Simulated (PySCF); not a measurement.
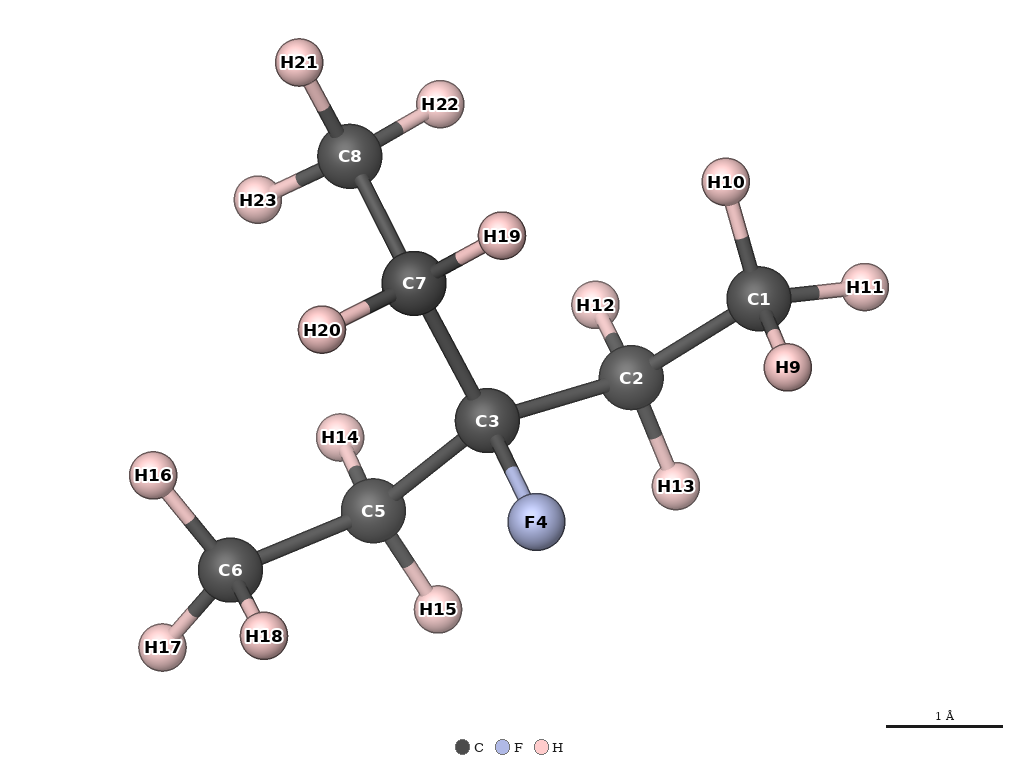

Atoms carry their numbers in the input. The computed structure is the end point of a PBE0-D3(BJ)/def2-SVP optimisation. No frequency run is at hand to confirm it as a minimum.

### Describe the coordination of atom 3.

C3 has 4 neighbours (C2 at 1.53, F4 at 1.40, C5 at 1.53, C7 at 1.53 Å); the arrangement is tetrahedral.

### Describe the coordination of atom 1.

C1 has 4 neighbours (C2 at 1.52, H9 at 1.10, H10 at 1.10, H11 at 1.10 Å); the arrangement is tetrahedral.

### What is the geometry at C8?

C8 has 4 neighbours (C7 at 1.52, H21 at 1.10, H22 at 1.10, H23 at 1.10 Å); the arrangement is tetrahedral.

### How are the neighbours of atom 7 arranged?

C7 has 4 neighbours (C3 at 1.53, C8 at 1.52, H19 at 1.10, H20 at 1.10 Å); the arrangement is tetrahedral.

### What is the dihedral angle F4–C3–C5–C6?

60° in size, that is gauche.

Cost: the PBE0-D3(BJ)/def2-SVP geometry optimisation behind this (23 atoms in its input) took 57 s (wall time) on one thread (processor not recorded).
